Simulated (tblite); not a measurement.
C$_{3}$H$_{7}$AsSi: property calculation

- system: C$_{3}$H$_{7}$AsSi, SMILES CC#C[SiH2][AsH2]
- method: IPEA1-xTB, R-SCC, ALPB solvent dioxane (tblite 0.8.0)

The geometry comes from this level: GFN2-xTB.

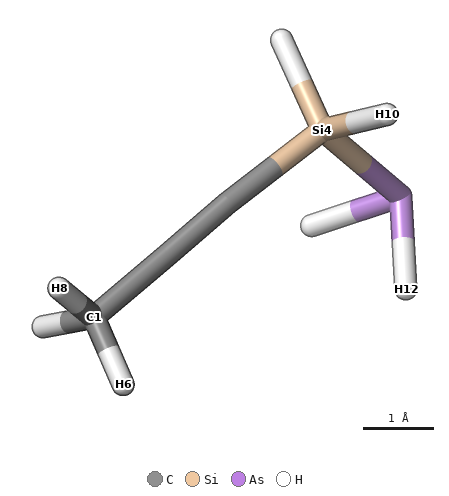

Figure 1. The structure as given in the input (stick view, seen at a tilt; atoms are numbered from 1 in the order of the input).

The input (calc.py)
```python
# IPEA1-xTB single point with population analysis
import json
import numpy as np
from tblite.interface import Calculator
from rdkit import Chem

mol = Chem.MolFromMolFile("molecule.sdf", removeHs=False, sanitize=False)
symbols = [a.GetSymbol() for a in mol.GetAtoms()]
numbers = np.array([a.GetAtomicNum() for a in mol.GetAtoms()])
positions = mol.GetConformer().GetPositions() / 0.52917721

calc = Calculator("IPEA1-xTB", numbers, positions, charge=0, uhf=0)
calc.add("alpb-solvation", "dioxane", "reference")
calc.add("bond-orders")
calc.add("molecular-multipoles")
sp = calc.singlepoint()

thr = 0.2
print(f"Total energy: {sp.get('energy') * 627.5095:.8f} kcal/mol")
eps = np.atleast_2d(sp.get("orbital-energies")) * 27.211386
occ = np.atleast_2d(sp.get("orbital-occupations"))
filled = occ.sum(axis=0) if eps.shape[0] == 1 else occ[0]
homo = np.nonzero(filled > 0.5)[0].max()
print("  MO   occupation   energy/eV")
for i in range(max(0, homo - 4), min(eps.shape[1], homo + 5)):
    print(f"{i + 1:4d} {filled[i]:10.4f} {eps[0, i]:12.4f}")
mu = sp.get("dipole") * 2.541746
print(f"dipole: {np.linalg.norm(mu):.4f} D, components " + " ".join(f"{c:.4f}" for c in mu))
q = sp.get("charges")
print("atom     charge    atomic energy/Eh")
for i, (s, e) in enumerate(zip(symbols, sp.get("energies"))):
    print(f"{s:<2}{i + 1:<3} {q[i]:9.4f} {e:14.6f}")
bo = sp.get("bond-orders")
bo = bo[..., 0] if bo.ndim == 3 else bo
print("Wiberg-Mayer bond orders above {}:".format(thr))
for i in range(len(symbols)):
    for k in range(i):
        if bo[i, k] > thr:
            print(f"  {symbols[k]}{k + 1}-{symbols[i]}{i + 1}  {bo[i, k]:.3f}")
print("traceless quadrupole (xx xy yy xz yz zz, e bohr^2):", np.round(sp.get("quadrupole"), 4))
out = {k: np.asarray(sp.get(k)).tolist() for k in ("energy", "gradient", "charges", "dipole", "orbital-energies", "orbital-occupations", "bond-orders", "energies", "quadrupole")}
out.update(symbols=symbols, positions=(positions * 0.529177210903).tolist())
json.dump(out, open("results.json", "w"))
```

File molecule.sdf
```

     RDKit          3D

 12 11  0  0  0  0  0  0  0  0999 V2000
   -0.7444   -2.2276    1.2559 C   0  0  0  0  0  0  0  0  0  0  0  0
   -0.2264   -0.9439    0.8379 C   0  0  0  0  0  0  0  0  0  0  0  0
    0.2121    0.1291    0.5056 C   0  0  0  0  0  0  0  0  0  0  0  0
    0.8422    1.7451   -0.1294 Si  0  0  0  0  0  4  0  0  0  0  0  0
    0.3288    2.1021   -2.3786 As  0  0  0  0  0  3  0  0  0  0  0  0
   -0.3335   -3.0168    0.6257 H   0  0  0  0  0  0  0  0  0  0  0  0
   -1.8312   -2.2370    1.1695 H   0  0  0  0  0  0  0  0  0  0  0  0
   -0.4700   -2.4240    2.2924 H   0  0  0  0  0  0  0  0  0  0  0  0
    0.2475    2.8053    0.7050 H   0  0  0  0  0  0  0  0  0  0  0  0
    2.3034    1.7488    0.0694 H   0  0  0  0  0  0  0  0  0  0  0  0
   -1.0783    1.6086   -2.1992 H   0  0  0  0  0  0  0  0  0  0  0  0
    0.7498    0.7103   -2.7542 H   0  0  0  0  0  0  0  0  0  0  0  0
  2  1  1  0
  3  2  3  0
  4  3  1  0
  5  4  1  0
  6  1  1  0
  7  1  1  0
  8  1  1  0
  9  4  1  0
 10  4  1  0
 11  5  1  0
 12  5  1  0
M  END
$$$$
```

Launch command:
```bash
python calc.py
```

Output
```
------------------------------------------------------------
  cycle        total energy    energy error   density error
------------------------------------------------------------
      1     -15.82451318716  -1.6120235E+01   4.6935793E-01
      2     -15.79987511056   2.4638077E-02   2.8462868E-01
      3     -15.39951363216   4.0036148E-01   2.9564213E-01
      4     -15.85124167200  -4.5172804E-01   1.5583119E-02
      5     -15.85184342799  -6.0175599E-04   3.7637697E-03
      6     -15.85189658468  -5.3156686E-05   6.2727535E-04
      7     -15.85189544008   1.1445959E-06   7.1371508E-04
      8     -15.85189764889  -2.2088110E-06   2.5679085E-04
      9     -15.85189780328  -1.5438541E-07   1.3953555E-04
     10     -15.85189786736  -6.4079373E-08   4.5630602E-05
     11     -15.85189787623  -8.8671115E-09   2.6527260E-06
------------------------------------------------------------

 total:                                   0.009 sec
Total energy: -9947.21651036 kcal/mol
  MO   occupation   energy/eV
  10     2.0000     -12.9871
  11     2.0000     -12.5664
  12     2.0000     -12.4714
  13     2.0000     -12.2329
  14     2.0000     -10.9319
  15     0.0000      -6.2541
  16     0.0000      -6.1710
  17     0.0000      -6.0572
  18     0.0000      -5.9776
dipole: 2.5318 D, components -1.0708 -2.2803 0.2515
atom     charge    atomic energy/Eh
C 1     -0.0483      -2.462083
C 2     -0.0021      -2.338530
C 3     -0.0804      -2.298668
Si4      0.0885      -2.079781
As5     -0.0646      -2.954112
H 6      0.0546      -0.543662
H 7      0.0546      -0.543781
H 8      0.0536      -0.544756
H 9     -0.0592      -0.540793
H 10    -0.0592      -0.540708
H 11     0.0312      -0.502520
H 12     0.0312      -0.502504
Wiberg-Mayer bond orders above 0.2:
  C1-C2  1.061
  C2-C3  2.665
  C3-Si4  1.124
  Si4-As5  1.227
  C1-H6  0.967
  C1-H7  0.967
  C1-H8  0.970
  Si4-H9  0.951
  Si4-H10  0.951
  As5-H11  0.977
  As5-H12  0.977
traceless quadrupole (xx xy yy xz yz zz, e bohr^2): [-0.137   2.6156  3.1151 -4.4805 -5.1575 -2.978 ]
```

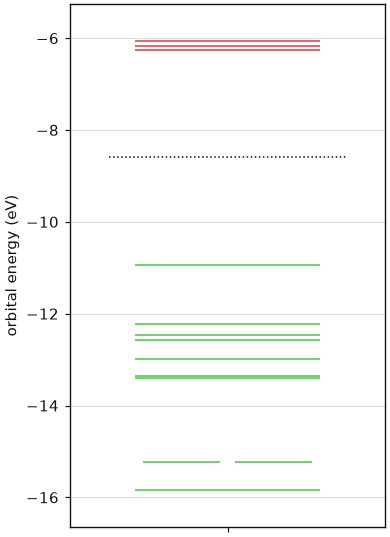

Figure 2. Orbital energies near the frontier; the dotted line parts filled from empty levels, and levels within 0.02 eV of each other stand side by side. Highest filled −10.93 eV, lowest empty −6.25 eV, 4.68 eV apart.

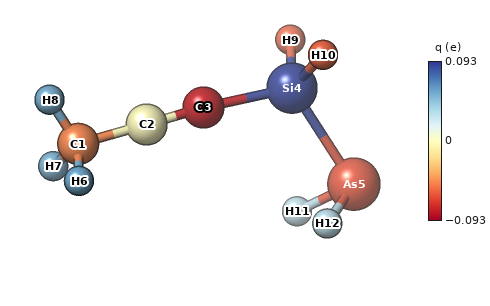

Figure 3. Mulliken charges, as the colour of each atom (ball-and-stick view, seen at a tilt; atoms are numbered from 1 in the order of the input). By element: C −0.08 to 0.00, Si +0.09, As −0.06 and H −0.06 to +0.05 e.

Key numbers

- outcome: converged
- total energy: −15.851898 hartree
- basis functions: 47
- largest force: 2.127 eV/Å
- HOMO: −10.93 eV
- LUMO: −6.25 eV
- dipole moment: 2.53 D
- hardware: 1 thread of Arm Neoverse V1, 24 GiB of memory available, shared host
- peak memory: 0.11 GiB

Time and hardware: the tblite run behind this (12 atoms in its input) took 0.22 s of wall time on one thread of Arm Neoverse V1. The machine was shared with other jobs, which can slow a run.
